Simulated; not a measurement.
# Stretching the linear Mg chain, part 2 of 3

Aim: how do moment and conductance of the linear Mg chain follow its length?

DFT PBEsol, plane waves, PAW; relaxation of a chain's period (the session's first sound run).

So far. Step 2 (The relaxed wire): The cell's length comes to 3.071 Å with no moment. That is +17 % against the start, more than a small adjustment.

### Step 3. The chain at a fixed length, period over the relaxed period 0.88, k-mesh 1×1×30

This step: DFT PBEsol, plane waves, PAW; channels and complex bands of a perfect chain.

The period is set to 0.88 times the relaxed one: shorter bonds widen the bands.

The cell differs from the one that the last finished run ended in (c 3.071 → 2.703 Å).

File input.yaml:

```yaml
crystal:
  lattice:
    - [7.5, 0.0, 0.0]
    - [0.0, 7.5, 0.0]
    - [0.0, 0.0, 2.702638493]
  atoms:
    - { symbol: Mg, position: [0.5, 0.5, 0.0], spin: 0.5 }
magnetization:
  spin_polarized: true
kpoints:
  mp_grid: { grid: [1, 1, 30] }
scf:
  occupations: { method: fermi_dirac, width: 0.05 }
hamiltonian:
  xc: pbesol
output:
  transmission:
    e_range: [-2, 2]
    de: 0.035
    kmesh: [1, 1]
    reduced_basis: true
    leads: [[0, 0]]
  stress: true
```

Launch:

```sh
> dft run input.yaml --threads 4 --pin off --max-ram 8192MiB --backend cpu --events-out ev --progress --plain --runs-dir out
```

Numbers of over 12 decimals in the logs are rounded to 6 here.

The program printed:

```text
[...]
Crystal: 1 atoms, lattice volume = 152.023 Å³
Basis set: ecut = 420 eV, 3017 PW (Γ)
Bands: 10, of which v1, the nominal top of the filled ones, is band 5 counted from 1 (4 counted from 0)
Symmetry: 16 space group operations
[...]
k-points: 16 of 30
[...]
Starting moments: Σ|m| = 0.5 μB on 1 of 1 site
[...]
SCF iter   1: F=—  HF=-1910.505198 eV  |F-HF|=—  |Δ(HF+E_count)|=         —  Δρ=2.02e-2 (↑2.02e-2 ↓1.94e-2)  dr2=3.22e-1  dr2_m=5.07e-1  M=0.048 μB ∫|m|=0.051 μB  β_m=0.30  ethr=3.10e-3  ⟨swp⟩=6.2  Hψ=2285  notcnv=0
[...]
SCF iter  17: F=-1910.535308 eV  HF=-1910.535308 eV  |F-HF|=1.57e-11  |Δ(HF+E_count)|=  3.14e-10  Δρ=4.06e-8 (↑4.06e-8 ↓3.68e-8)  dr2=4.75e-13  dr2_m=2.02e-12  M=0.114 μB ∫|m|=0.114 μB  ethr=1.00e-12  ⟨swp⟩=2.8  Hψ=659  notcnv=0
SCF 1 converged in 17 iterations: F = -1910.535308 eV  dr2 = 4.75e-13
[...]
transmission: 8 of 48 steps passed
transmission: 12 of 48 steps passed
[...]
transmission: 48 of 48 steps passed
SCF converged after 17 iterations
Magnetization: 0.1137 μB (5.0569 up, 4.9431 down)
Absolute magnetization: 0.1137 μB (∫|ρ↑−ρ↓|, with the PAW one-centre terms)
[...]
Per-site moments (μB) at R_I (Å): [(0.018850, 1.114838)]
Free energy (F): -1910.535308 eV
[...]
Internal energy: -1910.519603 eV  (E = F + TS)
E sigma→0 (E₀):  -1910.527456 eV
Entropy (-TS):   -0.015705 eV (-15.705 meV/atom)
Fermi energy:    -1.033670 eV
[...]
--- Stress (GPa, compression-positive) ---
       -0.158323       0.000000       0.000000
        0.000000      -0.158323       0.000000
        0.000000       0.000000       2.910171
  P = ⅓ Tr σ = 0.8645 GPa (8.645 kbar)
--- Band table (eV; the first three rows and the last of 32) ---
[...]
--- Transmission ---
  basis      : 497 plane waves across, 4 finite elements along
  points     : 1, standing for a mesh of 1 x 1
  filling    : by the input's occupations and mesh, since the crystals that have channels conduct as metals do. If one of these is a semiconductor, that mesh has misplaced its level
  energies   : 115 from -2.000000 to 1.990000 eV about the Fermi level, 0.035000 eV apart; the leads are filled to 0.000000 eV, and channels, transmission and decay are at -0.005000 eV
  crystal 0  : Mg1, at the sites [0, 0], period 2.7026 Å: whole cells are its period
    offset         : up to 0.0000 Å between an atom of the period and one for which it stands
    filled         : 22.8 meV under the level at which it is neutral
    channels       : 1.000000e0 up, 1.000000e0 down
    conductance    : 1.8965e14 S/m² at 300 K; may be off by some 0.1 % by where its bands' edges are placed, 15.0 % from the distance to neutral
```

Elapsed: 15 s, on 4 threads of Arm Neoverse V2, shared host; peak memory 0.41 GiB.

In the SCF lines HF is the Harris–Foulkes energy and dr2 the Hartree energy of the density residual, in eV; the loop may stop once dr2 is under the threshold and the program's other checks hold. Hψ counts applications of the Hamiltonian.

This step gave:

```yaml
energy_at_zero_smearing: -1910.5275 eV
total_moment: 0.1137 μB
absolute_moment: 0.1137 μB
channels_at_the_energy_nearest_the_fermi_level_spin_up: 1
channels_at_the_energy_nearest_the_fermi_level_spin_down: 1
conductance_of_the_lead_as_this_run_defines_it: 1.377 G₀
band_gap: 0 eV
```

Open channels of the lead against energy, zero at the Fermi level:

```csv
energy (eV),spin up,spin down
-2.000,1,1
-1.510,1,1
-0.985,1,1
-0.495,1,1
-0.005,1,1
0.485,2,2
1.010,2,2
1.500,2,2
```

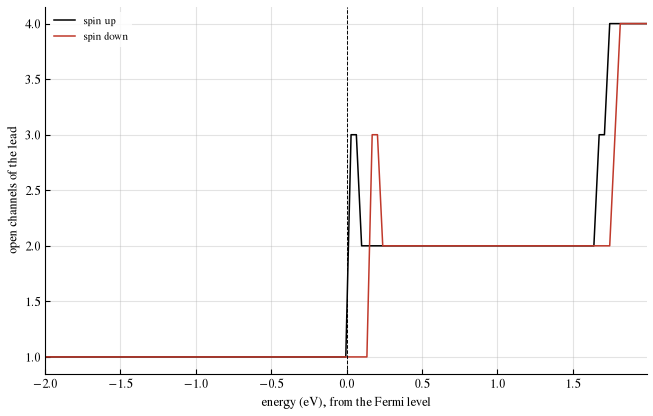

Open channels of the lead, plotted against energy.

At the computed energy nearest the Fermi level there are 1 spin-up and 1 spin-down channels, and the thermal average gives 1.38 G₀.

### Step 4. The chain at a fixed length, period over the relaxed period 0.92, k-mesh 1×1×29

The period is set to 0.92 times the relaxed one: shorter bonds widen the bands.

The cell differs from the one that the last finished run ended in (c 2.703 → 2.825 Å).

input.yaml, as its differences from that of step 3:

```diff
@@ -4,3 +4,3 @@
     - [0.0, 7.5, 0.0]
-    - [0.0, 0.0, 2.702638493]
+    - [0.0, 0.0, 2.8254856972]
   atoms:
@@ -10,3 +10,3 @@
 kpoints:
-  mp_grid: { grid: [1, 1, 30] }
+  mp_grid: { grid: [1, 1, 29] }
 scf:
```

The program printed:

```text
[...]
Crystal: 1 atoms, lattice volume = 158.934 Å³
Basis set: ecut = 420 eV, 3129 PW (Γ)
Bands: 10, of which v1, the nominal top of the filled ones, is band 5 counted from 1 (4 counted from 0)
Symmetry: 16 space group operations
[...]
k-points: 15 of 29
[...]
Starting moments: Σ|m| = 0.5 μB on 1 of 1 site
[...]
crystal 0  : Mg1, at the sites [0, 0], period 2.8255 Å: whole cells are its period
[...]
filled         : 0.1 meV over the level at which it is neutral
    channels       : 0.000000e0 up, 0.000000e0 down
[...]
slowest decay  : 0.0179 /Å at (0.0000, 0.0000)
[key lines of the parts left out:]
SCF converged after 15 iterations
Magnetization: -0.0000 μB (5.0000 up, 5.0000 down)
Free energy (F): -1910.635818 eV
Fermi energy:    -0.980651 eV
P = ⅓ Tr σ = 0.4482 GPa (4.482 kbar)
```

Run time: 27 s. Hardware: 4 threads; peak memory 0.41 GiB; 92 s of CPU time.

At the computed energy nearest the Fermi level there are 0 spin-up and 0 spin-down channels, and the thermal average gives 0.398 G₀.

Between step 3 and this run (period over the relaxed period 0.92 and k-mesh 1×1×29) the value for the conductance of the lead as this run defines it moves from 1.38 G₀ to 0.398 G₀ (-71 %).

### Step 5. The chain at a fixed length, period over the relaxed period 0.96, k-mesh 1×1×28

The period is set to 0.96 times the relaxed one: shorter bonds widen the bands.

The cell differs from the one that the last finished run ended in (c 2.825 → 2.948 Å).

input.yaml, as its differences from that of step 4:

```diff
@@ -4,3 +4,3 @@
     - [0.0, 7.5, 0.0]
-    - [0.0, 0.0, 2.8254856972]
+    - [0.0, 0.0, 2.9483329014]
   atoms:
@@ -10,3 +10,3 @@
 kpoints:
-  mp_grid: { grid: [1, 1, 29] }
+  mp_grid: { grid: [1, 1, 28] }
 scf:
```

The program printed:

```text
[...]
Crystal: 1 atoms, lattice volume = 165.844 Å³
Basis set: ecut = 420 eV, 3265 PW (Γ)
Bands: 10, of which v1, the nominal top of the filled ones, is band 5 counted from 1 (4 counted from 0)
Symmetry: 16 space group operations
[...]
k-points: 15 of 28
[...]
Starting moments: Σ|m| = 0.5 μB on 1 of 1 site
[...]
--- Transmission ---
  basis      : 497 plane waves across, 4 finite elements along
  points     : 1, standing for a mesh of 1 x 1
[...]
crystal 0  : Mg1, at the sites [0, 0], period 2.9483 Å: whole cells are its period
[...]
filled         : 0.0 meV under the level at which it is neutral
    channels       : 0.000000e0 up, 0.000000e0 down
[...]
slowest decay  : 0.0379 /Å at (0.0000, 0.0000)
[key lines of the parts left out:]
SCF converged after 13 iterations
Magnetization: -0.0000 μB (5.0000 up, 5.0000 down)
Free energy (F): -1910.690380 eV
Fermi energy:    -1.009679 eV
P = ⅓ Tr σ = 0.0992 GPa (0.992 kbar)
```

Elapsed: 27 s, on 4 threads; peak memory 0.43 GiB; 94 s of CPU time.

At the computed energy nearest the Fermi level there are 0 spin-up and 0 spin-down channels, and the thermal average gives 0.0162 G₀.

Between step 3 and this run (period over the relaxed period 0.96 and k-mesh 1×1×28) the value for the conductance of the lead as this run defines it moves from 1.38 G₀ to 0.0162 G₀ (-99 %).

### Step 6. The chain at a fixed length, period over the relaxed period 1, k-mesh 1×1×27

The period is set to 1.0 times the relaxed one, as the point of reference.

input.yaml, as its differences from that of step 5:

```diff
@@ -4,3 +4,3 @@
     - [0.0, 7.5, 0.0]
-    - [0.0, 0.0, 2.9483329014]
+    - [0.0, 0.0, 3.0711801057]
   atoms:
@@ -10,3 +10,3 @@
 kpoints:
-  mp_grid: { grid: [1, 1, 28] }
+  mp_grid: { grid: [1, 1, 27] }
 scf:
```

The program printed:

```text
[...]
Crystal: 1 atoms, lattice volume = 172.754 Å³
Basis set: ecut = 420 eV, 3379 PW (Γ)
Bands: 10, of which v1, the nominal top of the filled ones, is band 5 counted from 1 (4 counted from 0)
Symmetry: 16 space group operations
[...]
k-points: 14 of 27
[...]
Starting moments: Σ|m| = 0.5 μB on 1 of 1 site
[...]
--- Transmission ---
  basis      : 497 plane waves across, 4 finite elements along
  points     : 1, standing for a mesh of 1 x 1
[...]
crystal 0  : Mg1, at the sites [0, 0], period 3.0712 Å: whole cells are its period
[...]
filled         : 0.0 meV over the level at which it is neutral
    channels       : 0.000000e0 up, 0.000000e0 down
[...]
slowest decay  : 0.0357 /Å at (0.0000, 0.0000)
[key lines of the parts left out:]
SCF converged after 12 iterations
Magnetization: -0.0000 μB (5.0000 up, 5.0000 down)
Free energy (F): -1910.707242 eV
Fermi energy:    -1.101341 eV
P = ⅓ Tr σ = -0.1435 GPa (-1.435 kbar)
```

Run time: 31 s. Hardware: 4 threads; peak memory 0.46 GiB.

Table of open channels of the lead by energy, zero at the Fermi level:

```csv
energy (eV),spin up,spin down
-2.0000,1,1
-1.7550,1,1
-1.5100,1,1
-1.2650,1,1
-0.9850,1,1
-0.7400,1,1
-0.4950,1,1
-0.2500,1,1
-0.0050,0,0
0.2400,0,0
0.4850,3,3
0.7650,3,3
1.0100,3,3
1.2550,3,3
1.5000,3,3
1.7450,4,4
```

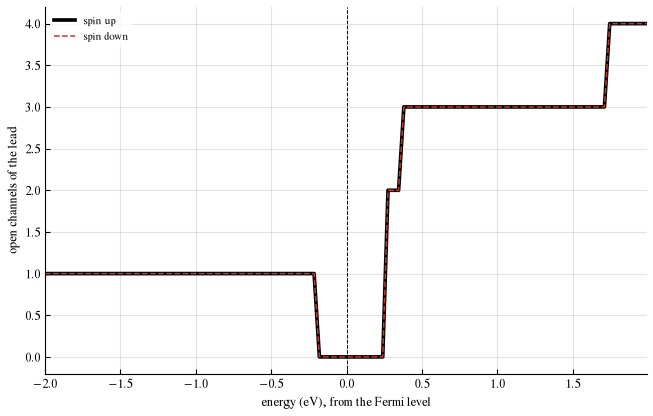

Open channels of the lead, plotted against energy.

At the computed energy nearest the Fermi level there are 0 spin-up and 0 spin-down channels, and the thermal average gives 9.3e-4 G₀.

### Step 7. At a set period, period over the relaxed period 1.04, k-mesh 1×1×26

The period is set to 1.04 times the relaxed one: longer bonds narrow the bands.

The cell differs from the one that the last finished run ended in (c 3.071 → 3.194 Å).

input.yaml, as its differences from that of step 6:

```diff
@@ -4,3 +4,3 @@
     - [0.0, 7.5, 0.0]
-    - [0.0, 0.0, 3.0711801057]
+    - [0.0, 0.0, 3.1940273099]
   atoms:
@@ -10,3 +10,3 @@
 kpoints:
-  mp_grid: { grid: [1, 1, 27] }
+  mp_grid: { grid: [1, 1, 26] }
 scf:
```

The program printed:

```text
[...]
Crystal: 1 atoms, lattice volume = 179.664 Å³
Basis set: ecut = 420 eV, 3547 PW (Γ)
Bands: 10, of which v1, the nominal top of the filled ones, is band 5 counted from 1 (4 counted from 0)
Symmetry: 16 space group operations
[...]
k-points: 14 of 26
[...]
Starting moments: Σ|m| = 0.5 μB on 1 of 1 site
[...]
--- Transmission ---
  basis      : 497 plane waves across, 4 finite elements along
  points     : 1, standing for a mesh of 1 x 1
[...]
crystal 0  : Mg1, at the sites [0, 0], period 3.1940 Å: whole cells are its period
[...]
filled         : 0.0 meV over the level at which it is neutral
    channels       : 0.000000e0 up, 0.000000e0 down
[...]
slowest decay  : 0.0195 /Å at (0.0000, 0.0000)
[key lines of the parts left out:]
SCF converged after 13 iterations
Magnetization: -0.0000 μB (5.0000 up, 5.0000 down)
Free energy (F): -1910.696756 eV
Fermi energy:    -1.207869 eV
P = ⅓ Tr σ = -0.3032 GPa (-3.032 kbar)
```

Wall time 30 s (4 threads); peak memory 0.5 GiB; 1.7 min of CPU time.

At the computed energy nearest the Fermi level there are 0 spin-up and 0 spin-down channels, and the thermal average gives 0.00892 G₀. The change of length costs 0.011 eV a cell and leaves no moment.

Between step 3 and this run (period over the relaxed period 1.04 and k-mesh 1×1×26) the value for the conductance of the lead as this run defines it moves from 1.38 G₀ to 0.00892 G₀ (-99 %).

### Step 8. The chain at a fixed length, period over the relaxed period 1.08, k-mesh 1×1×25

The period is set to 1.08 times the relaxed one: longer bonds narrow the bands.

The cell differs from the one that the last finished run ended in (c 3.194 → 3.317 Å).

input.yaml, as its differences from that of step 7:

```diff
@@ -4,3 +4,3 @@
     - [0.0, 7.5, 0.0]
-    - [0.0, 0.0, 3.1940273099]
+    - [0.0, 0.0, 3.3168745141]
   atoms:
@@ -10,3 +10,3 @@
 kpoints:
-  mp_grid: { grid: [1, 1, 26] }
+  mp_grid: { grid: [1, 1, 25] }
 scf:
```

The program printed:

```text
[...]
Crystal: 1 atoms, lattice volume = 186.574 Å³
Basis set: ecut = 420 eV, 3691 PW (Γ)
Bands: 10, of which v1, the nominal top of the filled ones, is band 5 counted from 1 (4 counted from 0)
Symmetry: 16 space group operations
[...]
k-points: 13 of 25
[...]
Starting moments: Σ|m| = 0.5 μB on 1 of 1 site
[...]
--- Transmission ---
  basis      : 497 plane waves across, 5 finite elements along
  points     : 1, standing for a mesh of 1 x 1
[...]
crystal 0  : Mg1, at the sites [0, 0], period 3.3169 Å: whole cells are its period
[...]
filled         : 0.1 meV over the level at which it is neutral
    channels       : 0.000000e0 up, 0.000000e0 down
[...]
slowest decay  : 0.0009 /Å at (0.0000, 0.0000)
[key lines of the parts left out:]
SCF converged after 12 iterations
Magnetization: -0.0000 μB (5.0000 up, 5.0000 down)
Free energy (F): -1910.680125 eV
Fermi energy:    -1.437366 eV
P = ⅓ Tr σ = -0.3325 GPa (-3.325 kbar)
```

Elapsed: 45 s, on 4 threads; peak memory 0.61 GiB.

At the computed energy nearest the Fermi level there are 0 spin-up and 0 spin-down channels, and the thermal average gives 0.848 G₀. The change of length costs 0.027 eV a cell and leaves no moment.

For the conductance of the lead as this run defines it, step 3 gave 1.38 G₀; this run, with period over the relaxed period 1.08 and k-mesh 1×1×25, gives 0.848 G₀ (-38 %).

### Step 9. The chain at a fixed length, period over the relaxed period 1.13, k-mesh 1×1×24

The period is set to 1.13 times the relaxed one: longer bonds narrow the bands.

The cell differs from the one that the last finished run ended in (c 3.317 → 3.470 Å).

input.yaml, as its differences from that of step 8:

```diff
@@ -4,3 +4,3 @@
     - [0.0, 7.5, 0.0]
-    - [0.0, 0.0, 3.3168745141]
+    - [0.0, 0.0, 3.4704335194]
   atoms:
@@ -10,3 +10,3 @@
 kpoints:
-  mp_grid: { grid: [1, 1, 25] }
+  mp_grid: { grid: [1, 1, 24] }
 scf:
```

The program printed:

```text
[...]
Crystal: 1 atoms, lattice volume = 195.212 Å³
Basis set: ecut = 420 eV, 3827 PW (Γ)
Bands: 10, of which v1, the nominal top of the filled ones, is band 5 counted from 1 (4 counted from 0)
Symmetry: 16 space group operations
[...]
k-points: 13 of 24
[...]
Starting moments: Σ|m| = 0.5 μB on 1 of 1 site
[...]
--- Transmission ---
  basis      : 497 plane waves across, 5 finite elements along
  points     : 1, standing for a mesh of 1 x 1
[...]
crystal 0  : Mg1, at the sites [0, 0], period 3.4704 Å: whole cells are its period
[...]
filled         : 0.1 meV under the level at which it is neutral
    channels       : 0.000000e0 up, 0.000000e0 down
[...]
slowest decay  : 0.0215 /Å at (0.0000, 0.0000)
[key lines of the parts left out:]
SCF converged after 13 iterations
Magnetization: -0.0000 μB (5.0000 up, 5.0000 down)
Free energy (F): -1910.650468 eV
Fermi energy:    -1.683952 eV
P = ⅓ Tr σ = -0.3082 GPa (-3.082 kbar)
```

The job ended after 36 s (4 threads; peak memory 0.5 GiB).

At the computed energy nearest the Fermi level there are 0 spin-up and 0 spin-down channels, and the thermal average gives 0.00787 G₀. The change of length costs 0.057 eV a cell and leaves no moment.

For the conductance of the lead as this run defines it, step 3 gave 1.38 G₀; this run, with period over the relaxed period 1.13 and k-mesh 1×1×24, gives 0.00787 G₀ (-99 %).

### Step 10. At a set period, period over the relaxed period 1.2, k-mesh 1×1×22

The period is set to 1.2 times the relaxed one: longer bonds narrow the bands.

The cell differs from the one that the last finished run ended in (c 3.470 → 3.685 Å).

input.yaml, as its differences from that of step 9:

```diff
@@ -4,3 +4,3 @@
     - [0.0, 7.5, 0.0]
-    - [0.0, 0.0, 3.4704335194]
+    - [0.0, 0.0, 3.6854161268]
   atoms:
@@ -10,3 +10,3 @@
 kpoints:
-  mp_grid: { grid: [1, 1, 24] }
+  mp_grid: { grid: [1, 1, 22] }
 scf:
```

The program printed:

```text
[...]
Crystal: 1 atoms, lattice volume = 207.305 Å³
Basis set: ecut = 420 eV, 4061 PW (Γ)
Bands: 10, of which v1, the nominal top of the filled ones, is band 5 counted from 1 (4 counted from 0)
Symmetry: 16 space group operations
[...]
k-points: 12 of 22
[...]
Starting moments: Σ|m| = 0.5 μB on 1 of 1 site
[...]
--- Transmission ---
  basis      : 497 plane waves across, 5 finite elements along
  points     : 1, standing for a mesh of 1 x 1
[...]
crystal 0  : Mg1, at the sites [0, 0], period 3.6854 Å: whole cells are its period
[...]
filled         : 0.0 meV over the level at which it is neutral
    channels       : 0.000000e0 up, 0.000000e0 down
[...]
slowest decay  : 0.0531 /Å at (0.0000, 0.0000)
[key lines of the parts left out:]
SCF converged after 12 iterations
Magnetization: -0.0000 μB (5.0000 up, 5.0000 down)
Free energy (F): -1910.615752 eV
Fermi energy:    -1.935648 eV
P = ⅓ Tr σ = -0.3175 GPa (-3.175 kbar)
```

Run time: 32 s. Hardware: 4 threads; peak memory 0.45 GiB; 1.7 min of CPU time.

At the computed energy nearest the Fermi level there are 0 spin-up and 0 spin-down channels, and the thermal average gives 4.8e-6 G₀. The change of length costs 0.091 eV a cell and leaves no moment.

For the conductance of the lead as this run defines it, step 3 gave 1.38 G₀; this run, with period over the relaxed period 1.2 and k-mesh 1×1×22, gives 4.8e-6 G₀ (-100 %).

(Part 2 of 3 ends here.)

[Logs are printed without paths, hosts, clocks, repeated set-up lines and the standing remarks that a program may print on its own settings, such as how far it seeks lower states.]

[Hosts, paths, dates, database ids (printed as entryN), source tags and the programs' standing remarks are cut or masked in the printed files.]
